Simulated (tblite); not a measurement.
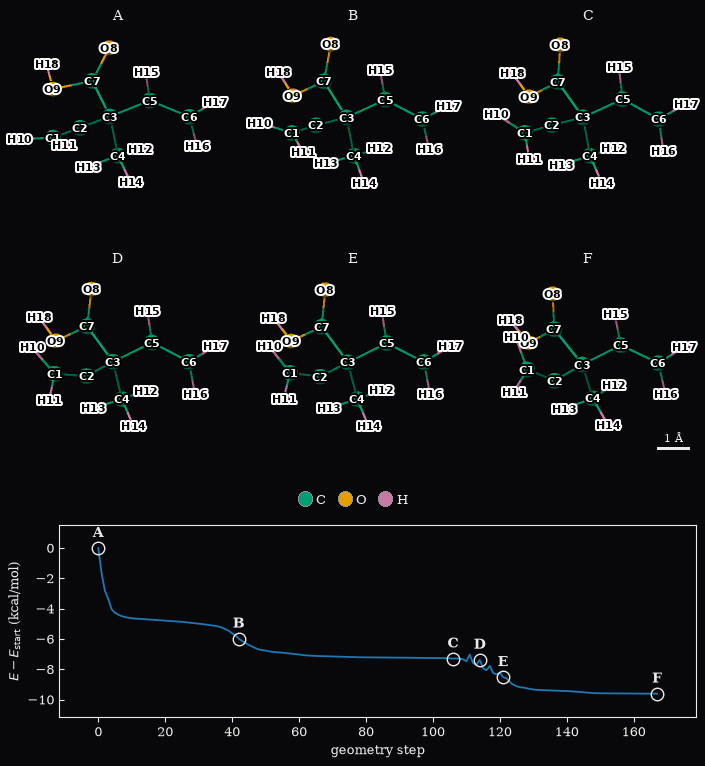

Frames of a relaxation of C₇H₉O₂ (multiplicity 2), marked on the history of the run. A ball-and-stick model, seen from a free direction.

The calculation used tblite 0.8.0, GFN2-xTB geometry optimisation, gas phase. 

What happens along the run?

The atom that moves furthest after the best rigid fit is H10 (1.67 Å). By element the largest moves are H 1.67 Å, O 1.34 Å, C 0.42 Å. Near-neighbour distances that change, for instance: C5–C6 1.351 → 1.320 Å, C4–H13 1.111 → 1.086 Å, C7–O9 1.360 → 1.340 Å, C3–C4 1.547 → 1.531 Å. Bond angles that change, for instance: C1–C2–C3 179.0° → 143.3°, C2–C3–C7 111.7° → 100.0°, C7–O9–H18 103.5° → 109.8°. Among other motions, groups turn about C3–C7 by about 40°, C3–C5 by about 20°. Over 167 geometry steps the energy falls by 9.61 kcal/mol. From step 0 to 42: O8 moves most (0.71 Å), energy −5.98 kcal/mol. From step 42 to 106: H11 moves most (0.42 Å), energy −1.32 kcal/mol. From step 106 to 114: H10 moves most (0.36 Å), energy −0.08 kcal/mol. From step 114 to 121: H10 moves most (0.08 Å), energy −1.15 kcal/mol. From step 121 to 167: H10 moves most (0.46 Å), energy −1.09 kcal/mol.

```json
{"step": "0", "E − E(0), kcal/mol": "0.00"}
{"step": "1", "E − E(0), kcal/mol": "-1.69"}
{"step": "2", "E − E(0), kcal/mol": "-2.84"}
{"step": "3", "E − E(0), kcal/mol": "-3.37"}
{"step": "4", "E − E(0), kcal/mol": "-4.05"}
{"step": "5", "E − E(0), kcal/mol": "-4.27"}
{"step": "6", "E − E(0), kcal/mol": "-4.39"}
{"step": "7", "E − E(0), kcal/mol": "-4.49"}
{"step": "8", "E − E(0), kcal/mol": "-4.55"}
{"step": "9", "E − E(0), kcal/mol": "-4.60"}
{"step": "10", "E − E(0), kcal/mol": "-4.63"}
{"step": "18", "E − E(0), kcal/mol": "-4.76"}
{"step": "27", "E − E(0), kcal/mol": "-4.92"}
{"step": "35", "E − E(0), kcal/mol": "-5.13"}
{"step": "43", "E − E(0), kcal/mol": "-6.14"}
{"step": "51", "E − E(0), kcal/mol": "-6.81"}
{"step": "60", "E − E(0), kcal/mol": "-7.03"}
{"step": "68", "E − E(0), kcal/mol": "-7.14"}
{"step": "76", "E − E(0), kcal/mol": "-7.20"}
{"step": "84", "E − E(0), kcal/mol": "-7.22"}
{"step": "93", "E − E(0), kcal/mol": "-7.24"}
{"step": "101", "E − E(0), kcal/mol": "-7.25"}
{"step": "109", "E − E(0), kcal/mol": "-7.33"}
{"step": "117", "E − E(0), kcal/mol": "-7.77"}
{"step": "126", "E − E(0), kcal/mol": "-9.18"}
{"step": "134", "E − E(0), kcal/mol": "-9.39"}
{"step": "142", "E − E(0), kcal/mol": "-9.46"}
{"step": "150", "E − E(0), kcal/mol": "-9.58"}
{"step": "159", "E − E(0), kcal/mol": "-9.60"}
{"step": "167", "E − E(0), kcal/mol": "-9.61"}
```

Run time: the GFN2-xTB geometry optimisation behind this (18 atoms in its input) needed 0.75 s (wall time) on one thread of AMD EPYC 9R45, with a peak memory of 0.18 GiB. The host was shared with other jobs, which can slow a run.
